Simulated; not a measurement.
Single-point calculation, with input and output: CF4

System: CF4 (molecule in a box, 5 atoms in the cell).
Method: DFT PBE+D3(BJ), scalar-relativistic, plane waves, PAW, no spin polarisation.

The structure derives from an entry of the Crystallography Open Database. It belongs to a series of runs on one base structure; here: the molecular layer at its places in the relaxed adsorbed structure.

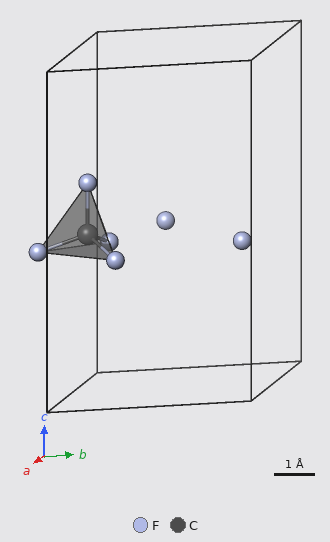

**Figure 1.** The structure as given in the input (polyhedral view of the cell of the calculation, with the vacuum cut short, seen slightly off an axis; polyhedra are completed across the faces of the cell).

Input:
```yaml
crystal:
  lattice:
    - [5.3951895485, 0.0, 0.0]
    - [-2.6975947742, 4.6723712072, 0.0]
    - [0.0, 0.0, 26.5871269945]
  atoms:
    - { symbol: F, position: [-0.1460160981, 0.1631607619, 0.7409190116] }
    - { symbol: C, position: [-0.1526829805, 0.1614279939, 0.6906448439] }
    - { symbol: F, position: [-0.2124591133, -0.096378215, 0.6738794511] }
    - { symbol: F, position: [-0.3544771454, 0.2184224174, 0.674979596] }
    - { symbol: F, position: [0.1022690377, 0.3604196629, 0.672968324] }
basis:
  ecutwfc: 420
kpoints:
  mp_grid: { grid: [4, 4, 1] }
hamiltonian:
  xc: pbe
  dispersion: d3bj
scf:
  occupations: { method: gaussian, width: 0.1 }
output:
  forces: true
  eigenvalues: true
  write_density: true
  volumetric_format: npy
efield:
  axis: 3
  dipole_correction: true
  ramp_width: 0.04
```

Machine: 8 threads of Arm Neoverse V2, 24 GiB of memory available, shared host.

Command:
```bash
dft run input.yaml --threads 8 --pin off --max-ram 20480MiB --backend cpu --events-out ev --progress --plain --runs-dir out
```

Output:
```
Engine: dft, aarch64-unknown-linux-gnu
Pseudopotentials: kind: paw
Pseudopotential: F, paw, valence charge 7, recommended cutoff 420 eV (normal), F.paw
Pseudopotential: C, paw, valence charge 4, recommended cutoff 420 eV (normal), C.paw
Functional definition: PBE
  parameter kappa = 0.804
  parameter beta = 0.06672455060314922
  exchange = pbe_x(kappa = kappa, mu = beta*pi^2/3)
  correlation = pbe_c(beta = beta)
Crystal: 5 atoms, lattice volume = 670.217 Å³
Basis set: ecut = 420 eV, 12983 PW (Γ), exchange–correlation on 80×80×360 points (8 copies of the dense FFT grid, shifted against one another)
Bands: 21, of which v1, the nominal top of the filled ones, is band 16 counted from 1 (15 counted from 0)
Symmetry: 1 space group operations
Space group: P1 (ITA 1), of the structure as read, at distance tolerance 8.8e-5 Å
k-points: 10 of 16 (time reversal used)
Non-local potential: F, projectors of the file, l = 0: 2, l = 1: 2, l = 2: 1
Non-local potential: C, projectors of the file, l = 0: 2, l = 1: 2, l = 2: 1
PAW form: soft (Blöchl's): semilocal exchange-correlation on the pseudo side does not see the compensation charge
PAW one-centre angular grid: F, 110 points (default); XC on 64 Gauss nodes
PAW one-centre angular grid: C, 110 points (default); XC on 64 Gauss nodes
Initial density: superposition of atomic densities (neutral atoms: chi_scale 0, normalization atom), corrected by the library's trained network
Initial wavefunctions: pseudopotential atomic-orbital guess
Functional: x = pbe(κ = 0.804, μ = 0.2195149727645171), c = pbe(β = 0.06672455060314922)
SCF iter   1: F=—  HF=-3482.786590 eV  |F-HF|=—  |Δ(HF+E_count)|=         —  Δρ=1.20e-3  dr2=6.09e-3  ethr=1.77e-3  p=-0.010 e·Å  D=-2.59e-3 V/Å  ΔV_dip=0.07 eV  dr2_dipole=1.21e-5  V_vac-E_F(+/−)=6.00/5.93 eV  ⟨swp⟩=8.0  Hψ=1195  notcnv=0
efield: sawtooth ramp at fractional position 0.1869 (placed from the atoms, in the widest stretch of the axis that holds none; the zero of the levels goes with the place), width 0.0400; the density the first Hamiltonian is built on has a dipole p = -0.010 e·Å; the dipole correction subtracts the counter field D = -2.59e-3 V/Å, which shifts the + side's vacuum level by +0.07 eV against the − side's; the planar-averaged density in the ramp window peaks in size at 1.2e-6 e/Å³
preconditioner: auto → Resta (q_TF=auto, 1.643 Å⁻¹)  ε∞=1.2  [insulator: Δε(μ)=9.205 eV  Ē_g=17.522 eV  σ=0.100 eV  W_gap=1.00  n_scr=54 (ndim 8)  ℏωp=7.9 eV  f_vac=0.869  D(μ)=0.00/eV (n_scr^D=0)  ε∞_Penn≈1.2  vacuum switching on, ρ_ref=2.2e-2 e/Å³]
SCF iter   2: F=—  HF=-3482.786802 eV  |F-HF|=—  |Δ(HF+E_count)|=   2.12e-4  Δρ=6.13e-4  dr2=8.89e-4  ethr=1.90e-5  p=-0.005 e·Å  D=-1.38e-3 V/Å  ΔV_dip=0.04 eV  dr2_dipole=2.10e-7  V_vac-E_F(+/−)=5.90/5.87 eV  ⟨swp⟩=2.0  Hψ=454  notcnv=0  defer=1
SCF iter   3: F=—  HF=-3482.787190 eV  |F-HF|=—  |Δ(HF+E_count)|=   3.88e-4  Δρ=2.36e-4  dr2=1.75e-4  ethr=2.78e-6  p=-0.005 e·Å  D=-1.22e-3 V/Å  ΔV_dip=0.03 eV  dr2_dipole=3.40e-7  V_vac-E_F(+/−)=5.89/5.86 eV  ⟨swp⟩=2.6  Hψ=390  notcnv=0  defer=1
SCF iter   4: F=—  HF=-3482.787458 eV  |F-HF|=—  |Δ(HF+E_count)|=   2.69e-4  Δρ=8.70e-5  dr2=3.39e-5  ethr=5.47e-7  p=-0.004 e·Å  D=-1.00e-3 V/Å  ΔV_dip=0.03 eV  dr2_dipole=3.40e-9  V_vac-E_F(+/−)=5.87/5.84 eV  ⟨swp⟩=2.5  Hψ=342  notcnv=0  defer=2
SCF iter   5: F=—  HF=-3482.787498 eV  |F-HF|=—  |Δ(HF+E_count)|=   3.97e-5  Δρ=2.12e-5  dr2=2.30e-6  ethr=1.06e-7  p=-0.003 e·Å  D=-9.38e-4 V/Å  ΔV_dip=0.02 eV  dr2_dipole=4.84e-10  V_vac-E_F(+/−)=5.86/5.83 eV  ⟨swp⟩=2.6  Hψ=352  notcnv=0  defer=10
SCF iter   6: F=—  HF=-3482.787507 eV  |F-HF|=—  |Δ(HF+E_count)|=   8.77e-6  Δρ=1.26e-5  dr2=6.64e-7  ethr=7.19e-9  p=-0.003 e·Å  D=-9.08e-4 V/Å  ΔV_dip=0.02 eV  dr2_dipole=3.93e-9  V_vac-E_F(+/−)=5.86/5.83 eV  ⟨swp⟩=2.0  Hψ=349  notcnv=0  defer=10
SCF iter   7: F=-3482.787507 eV  HF=-3482.787507 eV  |F-HF|=1.57e-8  |Δ(HF+E_count)|=   1.52e-7  Δρ=2.49e-6  dr2=2.52e-8  ethr=3.13e-10  p=-0.003 e·Å  D=-9.23e-4 V/Å  ΔV_dip=0.02 eV  dr2_dipole=5.19e-11  V_vac-E_F(+/−)=5.86/5.83 eV  ⟨swp⟩=16.2  Hψ=1536  notcnv=0
SCF 1 converged in 7 iterations: F = -3482.787507 eV  dr2 = 2.52e-8
  greatest PAW one-centre occupation: 0.934 electrons in one spin orbital (limit 2), on the F atom at site 3 (counted from 0), in its partial waves of l = 0
SCF converged after 7 iterations
Free energy (F): -3482.787507 eV
Harris-Foulkes:  -3482.787507 eV  (|F-HF|=1.57e-8)
Internal energy: -3482.787507 eV  (E = F + TS)
E sigma→0 (E₀):  -3482.787507 eV
Fermi energy:    -5.125841 eV
Dipole field:    D = -0.000917 V/Å  (p = -0.003398 e·Å, saw-weighted, corrected)
Work function:   Φ+ = 5.8552 eV   Φ− = 5.8308 eV
Levels:          The Fermi level and band energies are counted from a zero that moves with the ramp; work functions are not
--- Per-component energies (eV) ---
  E_band       = -550.163943
  E_kinetic    = 910.558275
  E_local      = -17069.479322  (includes V_loc(G=0)·N_el)
  E_nonlocal   = 318.308532
  E_hartree    = 8011.751957
  E_xc         = -362.776413
  E_vxc        = -462.938462  (∫ρ·V_xc dr)
  E_paw        = -900.615876  (= ΣΔE_a)
  E_vpaw       = -270.119517  (= ΣTr[D̂ρ^β])
  E_aug_tail   = 0.008173  (compensation charges beyond the density's cutoff)
  E_efield     = 0.000002  (sawtooth field / dipole correction)
  E_vefield    = -0.012690  (∫n·V_field dr)
  E_ewald      = 5609.533780
  E_disp       = -0.076614  (pairwise vdW)
  E_smearing   = -0.000000  (= −TS)
  E_closure    = 0.000000  (closes the sum)
  Σ components = -3482.787507   (vs F -3482.787507, Δ=0.00e0)
--- Forces (eV/Å), atoms counted from 1 ---
  atom   1  F      0.00242579     0.00138518    -0.01095490
  atom   2  C      0.00882171    -0.00381968     0.01349302
  atom   3  F     -0.01315581     0.03822182     0.00016525
  atom   4  F      0.03374261    -0.00761255    -0.00615043
  atom   5  F     -0.03183520    -0.02817152     0.00350723
  max |Σ_I F_I| component: 6.02e-5 eV/Å
--- Band table (eV; the first three rows and the last of 10) ---
  k-point 0: bands = ["-33.9483", "-31.0488", "-31.0458", "-31.0415", "-17.6368", "-15.1823", "-15.1624", "-15.1595", "-11.4647", "-11.4628", "-10.9687", "-10.8570", "-10.8568", "-9.7359", "-9.7050", "-9.7029", "-0.5550", "0.4362", "0.7316", "1.1488", "1.2480"]
  k-point 1: bands = ["-33.9455", "-31.0519", "-31.0463", "-31.0440", "-17.6064", "-15.1933", "-15.1515", "-15.1433", "-11.4723", "-11.4509", "-10.9561", "-10.9460", "-10.8808", "-9.7384", "-9.7162", "-9.7055", "-0.0546", "0.8436", "1.1640", "1.5708", "1.6850"]
  k-point 2: bands = ["-33.9427", "-31.0563", "-31.0468", "-31.0452", "-17.5754", "-15.2048", "-15.1407", "-15.1259", "-11.4789", "-11.4348", "-11.0492", "-10.9316", "-10.9073", "-9.7449", "-9.7293", "-9.7003", "1.2432", "1.3343", "2.0132", "2.0547", "2.4538"]
  k-point 9: bands = ["-33.9427", "-31.0594", "-31.0458", "-31.0433", "-17.5758", "-15.2035", "-15.1403", "-15.1240", "-11.4838", "-11.4376", "-11.0495", "-10.9320", "-10.9073", "-9.7432", "-9.7303", "-9.6971", "1.2429", "1.3347", "2.0168", "2.0527", "2.4539"]
```

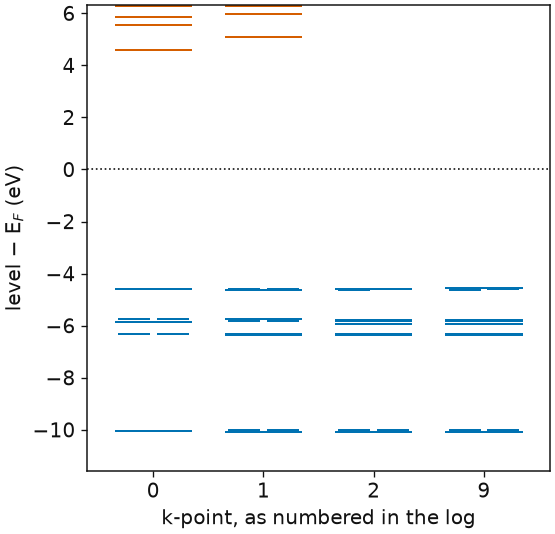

**Figure 2.** Kohn–Sham levels near the Fermi level (dotted) at the few k-points that the log prints; levels within 0.02 eV of each other stand side by side. Among these points the highest filled and lowest empty levels are 9.14 eV apart, which is the gap on the mesh.

Summary:

| quantity | value |
| --- | --- |
| outcome | converged |
| electrons treated | 32 |
| free energy | −3482.7875 eV |
| Fermi energy | −5.126 eV |
| gap on the k-point mesh | 9.14 eV |
| largest force (length of the vector) | 0.043 eV/Å |
| wall time | 1.7 s (CPU time 12 s) |
| peak memory | 1.1 GiB |
